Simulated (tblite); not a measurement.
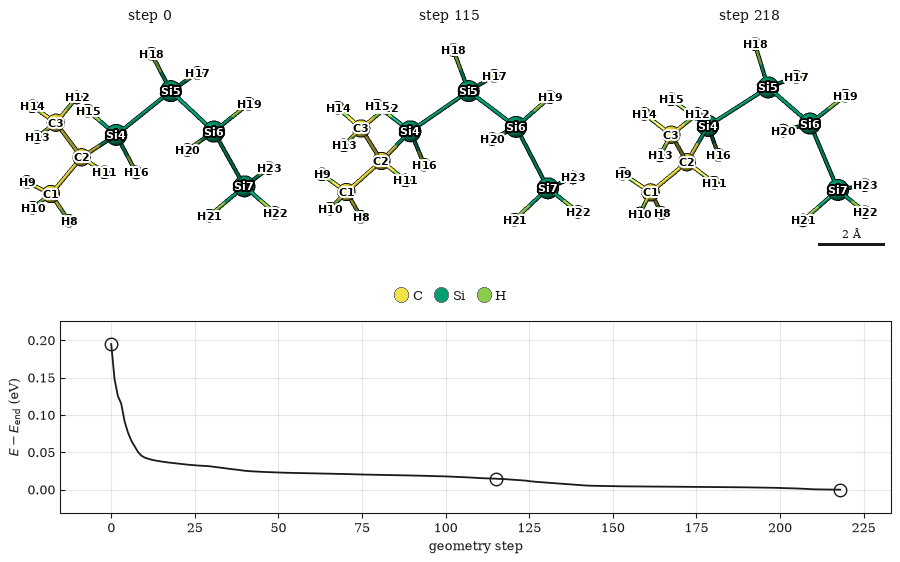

Frames of a relaxation of C3H16Si4, marked on the history of the run. The picture is a ball-and-stick view, seen at a tilt.

Computed with GFN2-xTB geometry optimisation, gas phase in tblite 0.8.0. 

Describe the path.

Answer. The energy falls by 0.195 eV in 218 geometry steps. The atom that moves furthest after the best rigid fit is H16 (0.98 Å). Largest moves by element: H 0.98 Å, C 0.64 Å, Si 0.56 Å. Near-neighbour distances that change, for instance: Si5–Si6 2.282 → 2.329 Å, Si7–H22 1.490 → 1.465 Å, Si6–H19 1.497 → 1.472 Å, Si4–Si5 2.295 → 2.316 Å. Among the angles between lasting bonds that change: Si5–Si6–Si7 107.5° → 114.7°, Si4–Si5–Si6 108.7° → 114.8°, H19–Si6–H20 107.3° → 102.4°. Among other motions, groups turn about Si4–Si5 by about 30°. Cost: 4.2 s on 1 thread of Arm Neoverse N1, on a shared host. From step 0 to 115: H16 moves most (0.55 Å), energy −0.180 eV. From step 115 to 218: H13 moves most (0.60 Å), energy −0.015 eV.
